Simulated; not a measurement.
**Single-point calculation of Si**

- system: Si (Fd-3m, 2 atoms in the cell)
- method: DFT, r2SCAN, plane waves, PAW, no spin polarisation

The structure was built on a prototype by a generator. Some settings of this run were made unusual or wrong on purpose. The geometry comes from this level: r2SCAN. Figures and captions count atoms from 1; the log counts them from 0 in places.

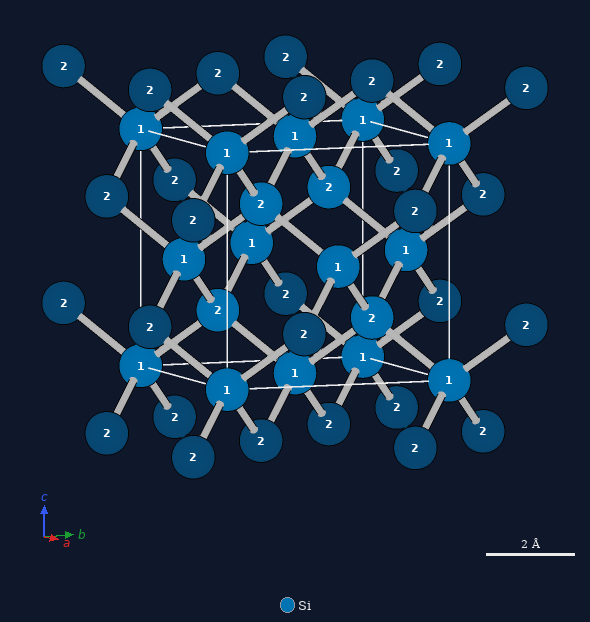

The structure as given in the input (ball-and-stick view of the cell 4 times as large as that of the calculation, set on its symmetry axes, seen slightly off an axis; neighbours outside the cell are drawn fainter; atoms are numbered from 1 in the order of the input). Near neighbours in the crystal (not all of them lie inside the picture): Si has 4 Si at 2.36 Å.

### Input
```yaml
crystal:
  lattice:
    - [0.0, 2.7221188962, 2.7221188962]
    - [2.7221188962, 0.0, 2.7221188962]
    - [2.7221188962, 2.7221188962, 0.0]
  atoms:
    - { symbol: Si, position: [0.0, 0.0, 0.0] }
    - { symbol: Si, position: [0.25, 0.25, 0.25] }
kpoints:
  mp_grid: { grid: [1, 1, 1] }
hamiltonian:
  xc: r2scan
scf:
  occupations: { method: fixed }
output:
  optics:
    e_range: [0, 15]
    de: 0.1
    sigma: 0.15
    scissors: 0.3
    scheme: fermi_dirac
    bands: scf
  write_density: true
  write_potential: true
  elf: true
  volumetric_format: npy
```

Run as:
```bash
dft run input.yaml --threads 4 --pin off --max-ram 3686MiB --backend cpu --events-out ev --progress --plain --runs-dir out
```

### The program's output
```
Engine: dft, aarch64-unknown-linux-gnu
Pseudopotentials: kind: paw
Pseudopotential: Si, paw, valence charge 4, recommended cutoff 500 eV (meta_gga), Si.paw
Functional definition: r2SCAN
  parameter k0 = 0.174
  parameter k1 = 0.065
  parameter a1 = 4.9479
  exchange = r2scan_x(k0 = k0, k1 = k1, a1 = a1)
  correlation = r2scan_c
Crystal: 2 atoms, lattice volume = 40.341 Å³
Basis set: ecut = 500 eV, 965 PW (Γ), exchange–correlation on 120×120×120 points (64 copies of the dense FFT grid, shifted against one another)
Bands: 8, of which v1, the nominal top of the filled ones, is band 4 counted from 1 (3 counted from 0)
Symmetry: 48 space group operations
Space group: Fd-3m (ITA 227), of the structure as read, at distance tolerance 3.4e-5 Å
k-points: 1
Non-local potential: Si, projectors of the file, l = 0: 2, l = 1: 2, l = 2: 2
PAW form: soft (Blöchl's): semilocal exchange-correlation on the pseudo side does not see the compensation charge
PAW frozen core: Si, regenerated for the run's functional (the file was generated under x = pbe(κ = 0.804, μ = 0.2195149727645171), c = pbe(β = 0.06672455060314922))
PAW one-centre angular grid: Si, 302 points (default); XC on 160 Gauss nodes
Initial density: superposition of atomic densities (neutral atoms: chi_scale 0, normalization atom), corrected by the library's trained network
Initial wavefunctions: pseudopotential atomic-orbital guess
Functional: x = r2scan, c = r2scan; τ floored in thin density (d = 2e-4 eV/Å³)
SCF iter   1: F=—  HF=-1260.772359 eV  |F-HF|=—  |Δ(HF+E_count)|=         —  Δρ=6.72e-2  dr2=1.64e0  dr2_τ=1.10e-1  ethr=1.77e-3  ⟨swp⟩=5.0  Hψ=62  notcnv=0
preconditioner: auto → none  [insulator: Δε(μ)=2.720 eV  Ē_g=6.137 eV  n_scr=8 (ndim 8)  ℏωp=16.5 eV  f_vac=0.000  ε∞_Penn≈8.3]
SCF iter   2: F=—  HF=-1260.985677 eV  |F-HF|=—  |Δ(HF+E_count)|=   2.13e-1  Δρ=3.11e-2  dr2=3.06e-1  dr2_τ=3.83e-3  ethr=1.77e-3  ⟨swp⟩=2.0  Hψ=22  notcnv=0  defer=1
SCF iter   3: F=—  HF=-1261.000101 eV  |F-HF|=—  |Δ(HF+E_count)|=   1.44e-2  Δρ=2.21e-3  dr2=1.10e-3  dr2_τ=5.95e-5  ethr=1.77e-3  ⟨swp⟩=2.0  Hψ=15  notcnv=0  defer=1
SCF iter   4: F=—  HF=-1261.001037 eV  |F-HF|=—  |Δ(HF+E_count)|=   9.36e-4  Δρ=2.41e-4  dr2=1.86e-5  dr2_τ=4.14e-7  ethr=1.38e-5  ⟨swp⟩=3.0  Hψ=15  notcnv=0  defer=1
SCF iter   5: F=—  HF=-1261.001053 eV  |F-HF|=—  |Δ(HF+E_count)|=   1.64e-5  Δρ=1.68e-5  dr2=4.54e-8  dr2_τ=1.57e-9  ethr=2.32e-7  ⟨swp⟩=2.0  Hψ=12  notcnv=0
SCF iter   6: F=—  HF=-1261.001047 eV  |F-HF|=—  |Δ(HF+E_count)|=   6.02e-6  Δρ=1.39e-6  dr2=4.54e-10  dr2_τ=3.27e-11  ethr=5.68e-10  ⟨swp⟩=2.0  Hψ=12  notcnv=0
SCF iter   7: F=-1261.001047 eV  HF=-1261.001047 eV  |F-HF|=2.05e-12  |Δ(HF+E_count)|=   1.49e-9  Δρ=1.56e-7  dr2=4.35e-12  dr2_τ=1.41e-13  ethr=1.00e-12  ⟨swp⟩=4.0  Hψ=33  notcnv=0
SCF 1 converged in 7 iterations: F = -1261.001047 eV  dr2 = 4.35e-12
  greatest PAW one-centre occupation: 0.401 electrons in one spin orbital (limit 2), on the Si atom at site 0 (counted from 0), in its partial waves of l = 1
```

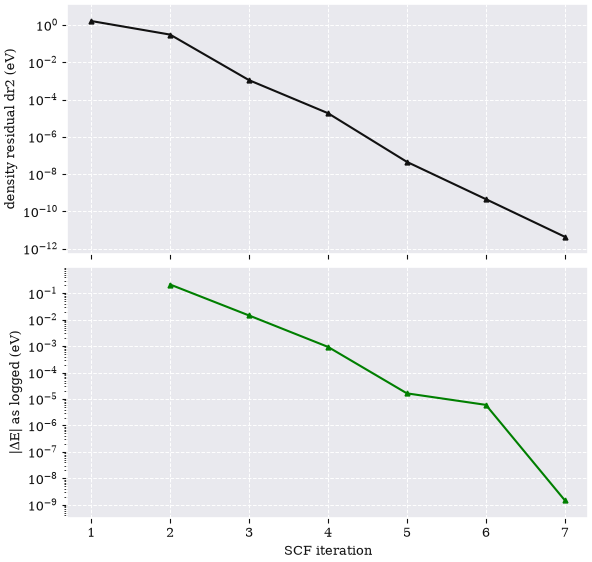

Convergence of the self-consistent field: density residual dr2 and size of the energy change against the SCF iteration. The residual falls at every step.

```
Optics k sum: 0 of 1 k-points
Optics k sum: 1 of 1 k-points
Optics k sum: 0 of 1 k-points
Optics k sum: 1 of 1 k-points
Optics k sum: 0 of 1 k-points
Optics k sum: 1 of 1 k-points
SCF converged after 7 iterations
Free energy (F): -1261.001047 eV
Harris-Foulkes:  -1261.001047 eV  (|F-HF|=2.05e-12)
Internal energy: -1261.001047 eV  (E = F + TS)
E sigma→0 (E₀):  -1261.001047 eV
Fermi energy:    6.969621 eV
--- Per-component energies (eV) ---
  E_band       = 31.032625
  E_kinetic    = 108.457199
  E_local      = -64.801888  (includes V_loc(G=0)·N_el)
  E_nonlocal   = 46.066573
  E_hartree    = 23.182522
  E_xc         = -104.357509
  E_vxc        = -100.919767  (∫ρ·V_xc dr)
  E_paw        = -1041.431542  (= ΣΔE_a)
  E_vpaw       = -7.617464  (= ΣTr[D̂ρ^β])
  E_aug_tail   = 0.000004  (compensation charges beyond the density's cutoff)
  E_vtau       = 3.482934  (kinetic-family band-sum trace: ∫τ·v_τ [+ j·A + Jᵃ·Aᵃ] dr)
  E_ewald      = -227.963539
  E_core_change = -0.152866  (= ΣΔE_core)
  E_smearing   = -0.000000  (= −TS)
  E_closure    = -0.000000  (closes the sum)
  Σ components = -1261.001047   (vs F -1261.001047, Δ=0.00e0)
--- Band table (eV) ---
  k-point 0: bands = ["-5.3925", "6.9696", "6.9696", "6.9696", "9.7326", "9.7326", "9.7326", "11.1513"]
```

### File optics_head.txt
```
# E[eV]	eps2_xx	eps2_yy	eps2_zz	eps2_xy	eps2_xz	eps2_yz	eps1_xx	eps1_yy	eps1_zz	eps1_xy	eps1_xz	eps1_yz	loss_summed_bands_xx	loss_summed_bands_yy	loss_summed_bands_zz
# format = dft-optics/6
# eps_inf(xx yy zz) = 12.236387 12.236387 12.236387
# eps_inf_bands = summed_by_request
# eps_inf_summed_bands(xx yy zz) = 12.236387 12.236387 12.236387
# k_sum = mesh_cells
# eps2_relative_error = 0.1080
# eps_inf_relative_error = 0.0106
# f_sum_n_eff(xx yy zz) = 6.755342 6.755342 6.755342 of n_electrons = 8.000000
# f_sum_n_eff_momentum_only(xx yy zz) = 8.214234 8.214234 8.214234
# loss_f_sum_n_eff(xx yy zz) = 7.185728 7.185728 7.185728
# perfect_screening_sum(xx yy zz) = 0.918277 0.918277 0.918277
# perfect_screening_sum_on_rows(xx yy zz) = 0.918163 0.918163 0.918163
# the maxima of the summed bands' own loss function (the loss_summed_bands columns) are measured between the rows too: peak_sampling_summed_bands says what part of their heights the rows count for, and missed_extrema_summed_bands lists those of which they count for under four fifths, the half width
# peak_sampling_summed_bands_xx(least_part_sampled least_sampled_at_ev n_extrema n_missed) = none
# peak_sampling_summed_bands_yy(least_part_sampled least_sampled_at_ev n_extrema n_missed) = none
# peak_sampling_summed_bands_zz(least_part_sampled least_sampled_at_ev n_extrema n_missed) = none
# n_bands = 8
# the loss_summed_bands columns' heights are not shown to be converged in n_bands (the SCF's count)
# valid_up_to_ev = 2.981701
# loss_band_truncation_warned_of = loss_summed_bands_xx loss_summed_bands_yy loss_summed_bands_zz
# least_direct_gap_ev = 2.763014e0 at k(fractional) = 0.000000 0.000000 0.000000, k_point = 0, channel = 0, bands = 3 4 (counted from 0)
# evaluated_top_ev = 22.800000
# all_electron_strengths = true
```

### What the run reported

- outcome: converged
- space group (tolerance 0.01 Å): Fd-3m (227)
- electrons treated: 8
- free energy: −1261.0010 eV
- Fermi energy: 6.970 eV
- gap on the k-point mesh: 2.76 eV
- hardware: 4 threads of Arm Neoverse N1, 54 GiB of memory available, shared host
- wall time: 3.4 s (CPU time 8.3 s)
- peak memory: 0.45 GiB

Some settings of this run were drawn to be unusual or wrong. It converged; results that depend on the unusual settings are not reference values.
